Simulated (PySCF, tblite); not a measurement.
# C₃H₁₃FGeSi₃: geometry, infrared bands and NMR shifts, part 2 of 2

tblite 0.8.0 and PySCF 2.14.0. Atoms count from 0.

## 4. Nuclear shieldings: PBE0/pcSseg-1

What the job is given:

```
{"job": {"kind": "nmr", "xc": "PBE0", "basis": "pcSseg-1"}, "charge": 0, "multiplicity": 1}
C      2.160524    -1.383364     0.945028
Si     1.975987    -0.007312    -0.350911
Ge     0.903817     1.978360     0.379049
Si    -0.815002     1.106414    -0.998006
C     -2.361414     0.423395    -0.124543
Si    -2.048753    -0.764145     1.321414
C      0.426750    -0.310139    -1.499301
F      0.811361    -0.117417    -2.832791
H      2.950354    -1.137732     1.648157
H      2.411987    -2.334896     0.486608
H      1.241926    -1.515220     1.509709
H      3.177839     0.072004    -1.191484
H      1.517519     3.315984     0.011174
H      0.658122     2.204585     1.859955
H     -1.197457     1.837435    -2.214782
H     -2.989860    -0.075993    -0.861325
H     -2.938333     1.274211     0.236822
H     -1.410131    -1.989572     0.829027
H     -3.324257    -1.116020     1.952620
H     -1.175225    -0.119830     2.309702
H      0.015326    -1.323804    -1.475550
```

Level: GIAO PBE0/pcSseg-1 NMR shielding, non-relativistic, gas phase.

Output:

```text
coarse grid: 79632 points
cycle   1  E = -3166.2144732328  dE = -2.530e-01  |g| = 9.961e-01  |ddm| = 4.289e+00
cycle   2  E = -3166.1577037502  dE =  5.677e-02  |g| = 1.096e+00  |ddm| = 1.277e+00
cycle   3  E = -3166.3128532731  dE = -1.551e-01  |g| = 1.451e-01  |ddm| = 8.731e-01
cycle   4  E = -3166.3162170912  dE = -3.364e-03  |g| = 5.411e-02  |ddm| = 1.557e-01
cycle   5  E = -3166.3166685387  dE = -4.514e-04  |g| = 1.065e-02  |ddm| = 4.469e-02
cycle   6  E = -3166.3166979405  dE = -2.940e-05  |g| = 1.950e-03  |ddm| = 1.618e-02
cycle   7  E = -3166.3166990183  dE = -1.078e-06  |g| = 7.154e-04  |ddm| = 3.369e-03
final grid: 163880 points
cycle   8  E = -3166.3168015993  dE = -3.438e-08  |g| = 9.653e-04  |ddm| = 4.207e-03
cycle   9  E = -3166.3168013768  dE =  2.225e-07  |g| = 1.328e-03  |ddm| = 2.333e-03
cycle  10  E = -3166.3168018461  dE = -4.693e-07  |g| = 4.765e-05  |ddm| = 1.378e-03
cycle  11  E = -3166.3168018466  dE = -4.729e-10  |g| = 1.550e-05  |ddm| = 5.857e-05
converged SCF energy = -3166.3168018466

GIAO shielding tensors (ppm)
atom      isotropic    diamagn.    paramagn.     s11        s22        s33       span
  0 C      190.519     253.380     -62.862    181.182    192.124    198.249     17.067
  1 Si     359.394     880.693    -521.300    320.261    359.798    398.122     77.861
  2 Ge    1671.755    2761.789   -1090.034   1596.226   1616.874   1802.165    205.938
  3 Si     356.924     880.891    -523.967    319.449    361.828    389.495     70.047
  4 C      196.377     257.168     -60.792    180.264    199.763    209.103     28.839
  5 Si     423.890     880.468    -456.578    400.742    408.412    462.515     61.772
  6 C       89.594     255.424    -165.831     43.680     75.136    149.965    106.285
  7 F      450.790     473.363     -22.573    381.746    481.786    488.840    107.094
  8 H       31.433      28.594       2.839     26.585     28.314     39.400     12.814
  9 H       31.144      29.330       1.815     26.507     27.623     39.303     12.795
 10 H       31.087      33.391      -2.303     25.740     30.470     37.052     11.312
 11 H       26.547      29.032      -2.486     23.523     24.573     31.544      8.021
 12 H       27.631      30.884      -3.253     21.553     21.767     39.574     18.021
 13 H       27.845      31.569      -3.724     21.568     23.412     38.557     16.989
 14 H       26.292      29.552      -3.259     22.914     24.709     31.254      8.340
 15 H       31.382      30.359       1.023     25.831     28.292     40.023     14.191
 16 H       31.794      29.994       1.800     26.590     28.548     40.242     13.652
 17 H       27.813      31.020      -3.206     24.344     27.385     31.711      7.367
 18 H       27.529      28.943      -1.414     23.574     24.950     34.062     10.488
 19 H       27.595      30.905      -3.310     23.792     28.152     30.841      7.049
 20 H       26.059      33.210      -7.151     23.836     24.680     29.661      5.825
```

It took 2.1 min on 1 thread of Arm Neoverse N1, shared host; peak memory 1.1 GiB.

Shifts follow as δ = σ(reference) − σ, with reference shieldings (ppm) from runs at the same level and on the same kind of geometry: ¹H TMS 31.72, ¹³C TMS 186.9, ²⁹Si TMS 349.2, ¹⁹F CFCl3 170.9, ⁷³Ge GeMe4 1331. The references are single molecules in the gas phase, so shifts against H2O, NH3, PH3, H3PO4 or CFCl3 are not on the usual liquid scales and can be off by tens of ppm. Atoms listed in one row are averaged.

| atoms | environment | σ (ppm) | δ (ppm) |
| --- | --- | --- | --- |
| C6 | sp3 CH bonded to F and 2 Si | 89.6 | 97.3 |
| C0 | methyl carbon bonded to Si | 190.5 | -3.6 |
| C4 | sp3 CH2 bonded to 2 Si | 196.4 | -9.5 |
| H20 | hydrogen on an sp3 CH bonded to F and 2 Si | 26.06 | 5.66 |
| H14 | hydrogen on a silicon bonded to 2 C, Ge, in a 4-membered ring | 26.29 | 5.42 |
| H11 | hydrogen on a silicon bonded to 2 C, Ge, in a 4-membered ring | 26.55 | 5.17 |
| H12 | hydrogen on a germanium bonded to 2 Si, in a 4-membered ring | 27.63 | 4.09 |
| H17, H18, H19 | hydrogen on a silicon bonded to C | 27.65 | 4.07 |
| H13 | hydrogen on a germanium bonded to 2 Si, in a 4-membered ring | 27.85 | 3.87 |
| H8, H9, H10 | hydrogen on a methyl carbon bonded to Si | 31.22 | 0.50 |
| H15 | hydrogen on an sp3 CH2 bonded to 2 Si | 31.38 | 0.33 |
| H16 | hydrogen on an sp3 CH2 bonded to 2 Si | 31.79 | -0.08 |
| Si3 | silicon bonded to 2 C, Ge, H, in a 4-membered ring | 356.9 | -7.8 |
| Si1 | silicon bonded to 2 C, Ge, H, in a 4-membered ring | 359.4 | -10.2 |
| Si5 | silicon bonded to C, 3 H | 423.9 | -74.7 |
| Ge2 | germanium bonded to 2 Si, 2 H, in a 4-membered ring | 1672 | -341 |
| F7 | fluorine on an sp3 carbon | 450.8 | -279.8 |

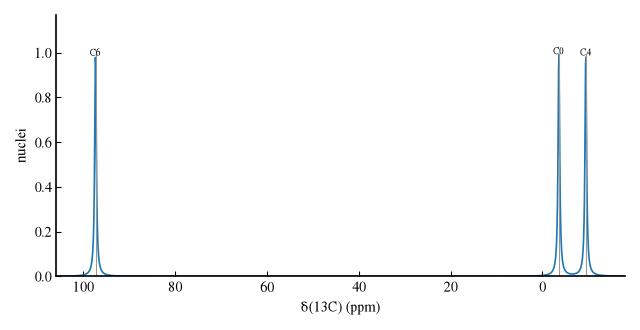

¹³C lines at the computed shifts, without couplings. Lines are broadened to a width of 0.43 ppm (Lorentzian).

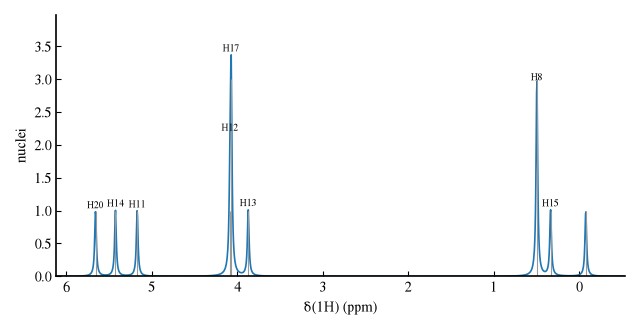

¹H lines at the computed shifts, without couplings. Lines are broadened to a width of 0.02 ppm (Lorentzian).

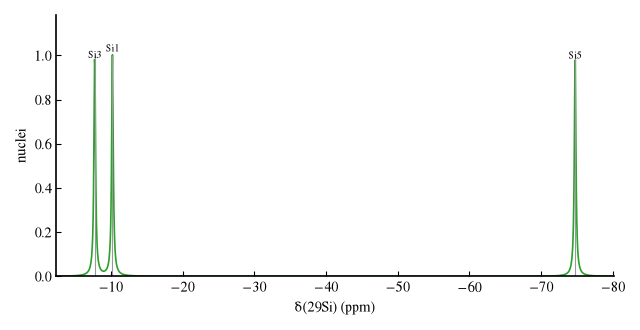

²⁹Si lines at the computed shifts, without couplings. Lines are broadened to a width of 0.27 ppm (Lorentzian).

The run also stored atomic charges by several schemes (e):

| atoms | Mulliken | IAO | Hirshfeld | ESP fit |
| --- | --- | --- | --- | --- |
| C0 | -0.61 | -0.70 | -0.21 | -0.57 |
| Si1 | 0.71 | 0.64 | 0.27 | 0.46 |
| Ge2 | -0.46 | 0.00 | 0.11 | -0.22 |
| Si3 | 0.72 | 0.63 | 0.27 | 0.43 |
| C4 | -0.84 | -0.81 | -0.24 | -0.56 |
| Si5 | 0.46 | 0.60 | 0.31 | 0.48 |
| C6 | -0.36 | -0.35 | -0.12 | -0.04 |
| F7 | -0.34 | -0.33 | -0.13 | -0.27 |

ESP fit charges:

C0 -0.57; Si1 0.46; Ge2 -0.22; Si3 0.43; C4 -0.56; Si5 0.48; C6 -0.04; F7 -0.27; H8 0.16; H9 0.15; H10 0.12; H11 -0.09; H12 0.00; H13 0.01; H14 -0.09; H15 0.15; H16 0.16; H17 -0.12; H18 -0.12; H19 -0.12; H20 0.09

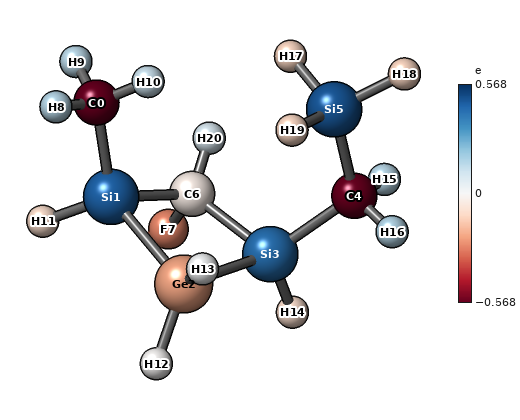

ESP fit charges, as colours on the atoms.

Mayer bond orders: C0–Si1 0.97, Si1–Ge2 0.87, Ge2–Si3 0.89, Si3–C4 0.91, C4–Si5 0.92, Si3–C6 0.82, C6–F7 0.78, C6–Si1 0.82.

Ring of atoms Si1, Ge2, Si3, C6: NICS(0) 2.2, NICS(1) -0.6, NICS(1)zz 5.3 ppm (means of both faces; NICS(1) differs between them: -1.7 and 0.4).

Orbitals, density, ELF and potential are computed afterwards from the orbital file.

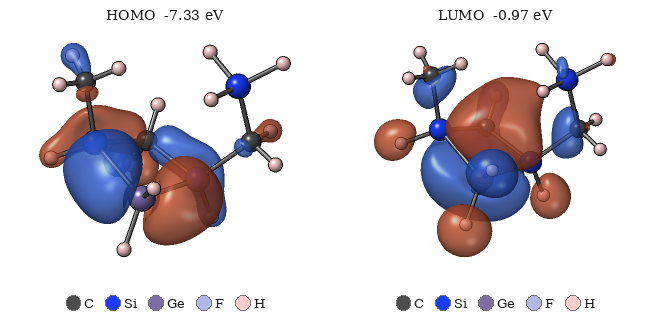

Frontier orbitals at PBE0/pcSseg-1; each surface holds 70 % of the orbital's density, blue and red mark the sign.

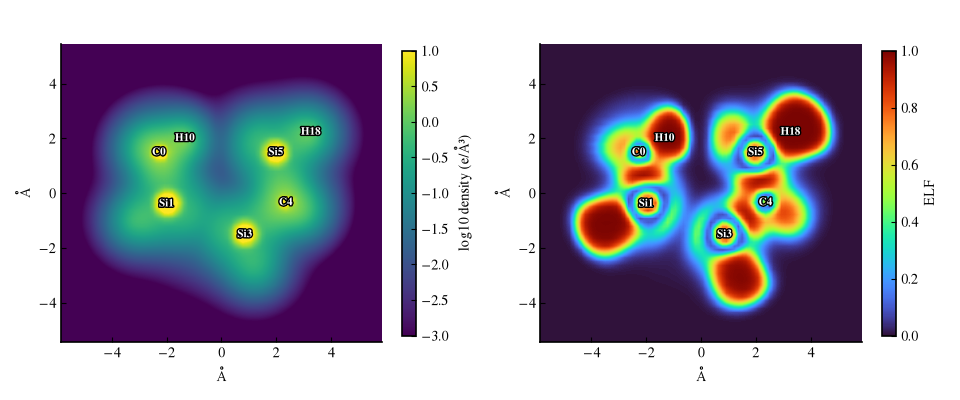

Density (left) and ELF (right) in a plane through or near 7 of the atoms.

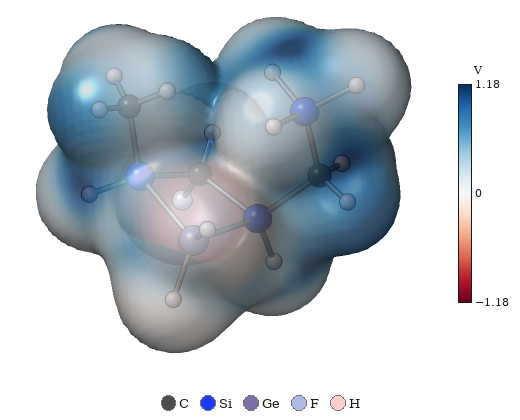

The potential that a unit positive charge feels on the 0.002 e/bohr³ surface, from -1.18 V near F7 to 1.07 V near H16.

## 5. Results

This closing draws on all 2 parts.

| quantity | value |
| --- | --- |
| strongest single infrared mode (GFN2-xTB) | 1889 cm⁻¹, 617 km/mol |
| zero-point energy (GFN2-xTB) | 85.9 kcal/mol |
| ¹³C shifts against TMS (PBE0/pcSseg-1) | 97.3, -3.6, -9.5 ppm |
| ¹H shifts against TMS (PBE0/pcSseg-1, means over atoms taken as alike) | 5.66, 5.42, 5.17, 4.09, 4.07, 3.87, 0.50, 0.33, -0.08 ppm |
| ²⁹Si shifts against TMS (PBE0/pcSseg-1) | -7.8, -10.2, -74.7 ppm |
| ⁷³Ge shifts against GeMe4 (PBE0/pcSseg-1) | -341 ppm |
| ¹⁹F shifts against CFCl3 (PBE0/pcSseg-1) | -279.8 ppm |
| surface potential, least and greatest | -1.18 V and 1.07 V |

**Reading.** Over 208 steps the energy fell by 1.429 eV; of the close pairs, Si1–C6 changed most, 1.869 to 1.952 Å. No mode is imaginary among the 57: a minimum at this level. The strongest single mode, at 1889 cm⁻¹, moves mainly H12 and H13. Unscaled tight-binding wavenumbers are off by several per cent, some by more. Its intensities can rank the bands wrongly. C6 (sp3 CH bonded to F and 2 Si) lies farthest downfield among carbon, at 97.3 ppm; deshielded by the electronegative neighbour. The most deshielded hydrogen is H20 (hydrogen on an sp3 CH bonded to F and 2 Si), at 5.66 ppm: its carbon carries F, an electronegative neighbour. At PBE0/pcSseg-1: The widest tensor belongs to Ge2: span 206 ppm, with a paramagnetic part of -1090 ppm. By nearest atom (PBE0/pcSseg-1), the HOMO sits on Ge2 30 %; Si1, Si3 about 18 % each and the LUMO on Ge2 15 %; Si1, Si3 about 11 % each. Spin-orbit coupling is left out, which matters for shieldings and couplings at and beside the heavy atoms.
